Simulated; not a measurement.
**Single-point calculation, with input and output: KF**

System: KF.
Method: MP2/def2-SVPD, RHF.

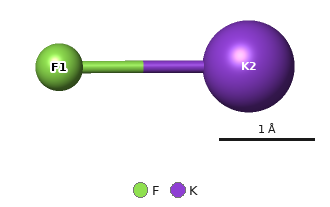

Fig. 1: The structure as given in the input (ball-and-stick view, seen on its broad side; atoms are numbered from 1 in the order of the input). Sticks mark near contacts. Bond lengths as drawn: F–K 2.01 Å.

**Input file**
```yaml
crystal:
  periodic: [false, false, false]
  atoms:
    - {symbol: F, position_ang: [2.248540, -0.533360, -2.604070]}
    - {symbol: K, position_ang: [1.018010, -0.149770, -1.067030]}
basis:
  gaussian:
    orbitals: def2-SVPD
    ghost_atoms: [{symbol: S, position_ang: [-2.405820, 0.746300, 2.981310]}, {symbol: Ge, position_ang: [-4.009640, 0.595360, 4.228680]}]
correlation:
  method: mp2
  frozen_orbitals: {F: 1, K: 5}
```

Launched with:
```bash
dft run molecule.yaml --threads 1 --pin off --max-ram 2610MiB --events-out events.jsonl --progress --plain --runs-dir runs
```

**Output**
```
Functional definition: HF
  name "HF"
  exchange = exact_x
  correlation = 0
843 factors; integrals over basis functions are off by at most 6.7e-4 eV
mean field evaluation 1: about -19003.5490 eV, gradient 4.1e1 eV
mean field evaluation 2: about -19003.5506 eV, gradient 4.1e1 eV
mean field evaluation 4: about -19006.4113 eV, gradient 7.7e-1 eV
mean field evaluation 8: about -19006.4122 eV, gradient 2.6e-4 eV
mean field -19006.41222404 eV, -698.4727662246 hartree, gradient 1.1e-6 eV, S^2 0.000000; 0 other end points of the search recorded, 0 dependent functions left out
6 core orbitals not correlated: weight in the atoms' cores, before any rotation towards them, 1.000 or more for the frozen orbitals, at most 0.000 for the correlated occupied ones
reference -19006.41222404 eV, -698.4727662246 hartree; 8, 8 occupied and 101, 101 virtual orbitals, 843 factors
second order -7.31469465 eV of doubles, -0.00000000 eV of singles
Total energy: -19013.72691870 eV, -698.7415762951 hartree
```

**Key numbers**

```tsv
quantity	value
outcome	converged
total energy	−698.741576 hartree
SCF energy	−698.472766 hartree
MP2 energy	−698.741576 hartree
correlation energy	−0.268810 hartree
basis functions	115
SCF solution under orbital rotations	stable
hardware	1 thread of Intel Xeon @ 2.70GHz, 189 GiB of memory available, shared host
wall time	1.8 s
peak memory	0.14 GiB
```
